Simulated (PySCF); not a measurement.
## Electronic structure of IF in real space

```yaml
atoms:
  - { symbol: I, position_ang: [0.0000, 0.0000, -0.2537] }
  - { symbol: F, position_ang: [0.0000, 0.0000, 1.6943] }
```

Core potentials replace the inner electrons of I.

The calculation used PySCF, PBE0/aug-cc-pVDZ(-PP), non-relativistic Hamiltonian with scalar-relativistic core potentials where named, at a bond length of 1.948 Å.

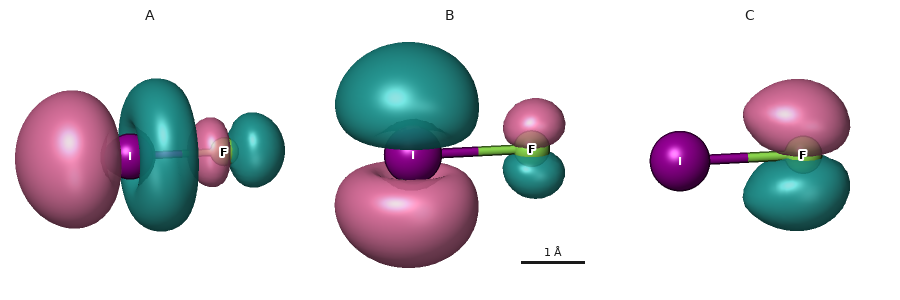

Figure 1. Three frontier orbitals, each drawn at the value that holds 80 % of its norm (teal and pink are the two phases), in no order; of a degenerate pair one member is drawn.

Q: Label each orbital by symmetry, say whether it is occupied, and order them by energy.

A: Orbital C: π, occupied, −12.40 eV; mainly on F (90 %).
Orbital B: π, occupied, −8.19 eV; mainly on I (90 %).
Orbital A: σ, empty, −3.85 eV; mainly on I (90 %).

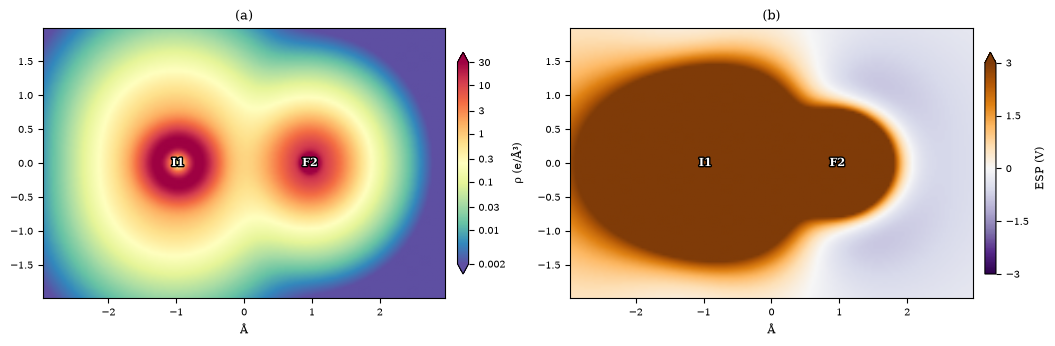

Figure 2. (a) electron density; (b) molecular electrostatic potential on a plane that holds the molecular axis.

Q: Describe what can be read from this map.

A:
- The plane passes through I and F nuclei.
- I–F (1.95 Å): ρ is about 0.8 e/Å³ halfway.
- In this plane, outside the dense part of the molecule, the potential is most negative (−0.8 V) near F2.

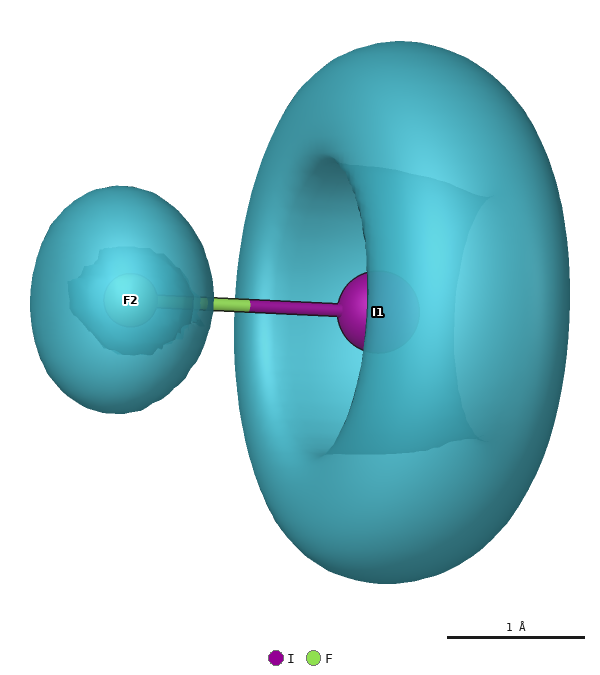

Figure 3. Isosurface of the ELF at 0.75 (cyan), seen from one side. Only the valence region is drawn (cores and ρ < 0.01 e/Å³ removed).

Q: Where are the electrons localised?

A: At this value the surface marks out one region wrapped around F (its lone pairs, merged into a ring or cap) and one region wrapped around I (its lone pairs, merged into a ring or cap). Along the contacts the grid gives the following. I–F (1.95 Å): the ELF peaks at about 0.75 in the valence shell of F, 0.6 Å from its nucleus, and drops to about 0.15 between the two atoms.

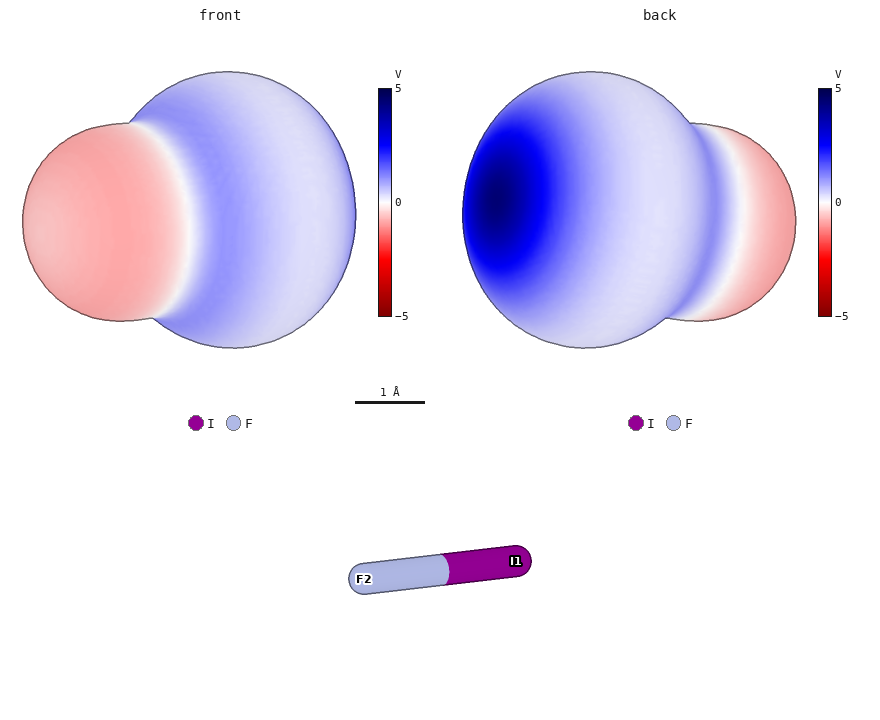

Figure 4. The molecular electrostatic potential painted on the density surface at 0.004 e/bohr³, seen from the front and from behind; red is negative and blue positive. The bare structure is drawn below in the same view.

Q: Describe the electrostatic potential map.

A: The most negative region (about −0.8 V) lies over F2, the most positive (about +4.2 V) over I1. I1 shows a σ-hole: about +4.2 V at the tip opposite its bond, against about +0.3 V on its flanks.
